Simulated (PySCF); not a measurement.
EPR calculation of Ge2H4O

- system: Ge2H4O, multiplicity 3
- method: UKS BHandHLYP, IGLO-III on O, def2-TZVP-core on Ge, pcH-1 on H, non-relativistic, mean-field spin-orbit, GIAO (PySCF 2.14.0)

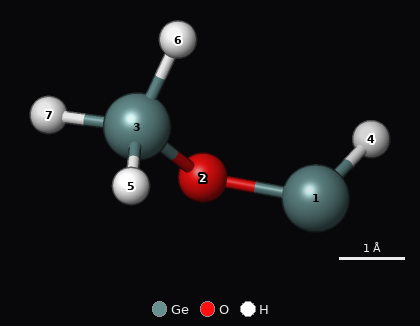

**Figure 1.** The structure (ball-and-stick view, seen at a tilt; atoms are numbered from 1 in the order of the input). Sticks mark near contacts. Bond lengths as drawn: Ge–H 1.54 to 1.56 Å and Ge–O 1.78 to 1.79 Å.

## Input file
```
{"job": {"kind": "epr", "xc": "BHandHLYP"}, "charge": 0, "multiplicity": 3}
Ge     2.116327    -0.207419    -0.302053
O      0.554879     0.647351    -0.396187
Ge    -1.079712    -0.035527    -0.120691
H      2.970455     0.163929     0.954983
H     -1.403759    -1.025614    -1.254431
H     -1.100750    -0.749464     1.244370
H     -2.026807     1.172752    -0.148833
```

The first line tells a small driver script what to run in PySCF; the rest is the geometry in Å.

Run as:
```bash
OMP_NUM_THREADS=1 python <driver script> task.json out
```

## The program's output
```
UKS, coarse grid
  cycle   1  E = -4231.36092293  |g| = 1.57e+00
  cycle   2  E = -4231.02483139  |g| = 1.32e+00
  cycle   3  E = -4231.41344230  |g| = 6.29e-01
  cycle   4  E = -4231.54707667  |g| = 1.16e-01
  cycle   5  E = -4231.54891847  |g| = 3.68e-02
  cycle   6  E = -4231.54938107  |g| = 4.50e-03
  cycle   7  E = -4231.54942308  |g| = 1.94e-03
  cycle   8  E = -4231.54943005  |g| = 9.61e-04
UKS, final grid
  cycle   1  E = -4231.54946323  |g| = 6.65e-04
  cycle   2  E = -4231.54946368  |g| = 7.29e-04
  cycle   3  E = -4231.54946389  |g| = 2.32e-04
  cycle   4  E = -4231.54946403  |g| = 1.98e-04
  cycle   5  E = -4231.54946408  |g| = 1.47e-05
  cycle   6  E = -4231.54946408  |g| = 6.04e-06
E = -4231.54946408 Eh   <S^2> = 2.0075 (exact 2.0000)
g shifts (ppm)      1          2          3
  rmc          -167       -167       -167
  gc             33         22         -8
  oz_so      -14934      -1343       1045
  total      -15068      -1487        870
hyperfine (MHz)  atom isotope    a_iso     a_fc   dipolar eigenvalues
    0  73Ge    -207.49    -211.54    -31.46     -1.52     32.98
    1   17O     -27.64     -27.21    -21.97      3.56     18.41
    2  73Ge      -6.43      -6.46     -0.42      0.19      0.23
    3    1H     236.69     236.66     -6.14      1.74      4.40
    4    1H      -1.79      -1.79     -1.50     -1.14      2.63
    5    1H      -0.65      -0.66     -1.65     -1.09      2.74
    6    1H       4.11       4.12     -1.03     -0.92      1.95
zero-field splitting (cm-1)  D = 7.5246  E = 1.0696  (spin-spin -0.1397, spin-orbit 7.5212)
```

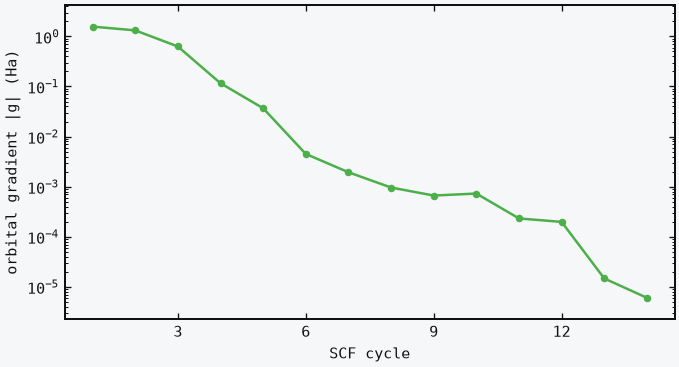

**Figure 2.** Convergence of the self-consistent field: orbital gradient |g| against the SCF cycle. All cycles printed in the log are drawn one after another.

## Summary

| quantity | value |
| --- | --- |
| outcome | converged |
| total energy | −4231.549464 hartree |
| ⟨S²⟩ | 2.008 |
| isotropic g | 1.9971 |
| hardware | 1 CPU thread, shared host |
| wall time | 3.2 min |
| peak memory | 0.85 GiB |

Hardware: one thread of Arm Neoverse V1. The machine was shared with other jobs.
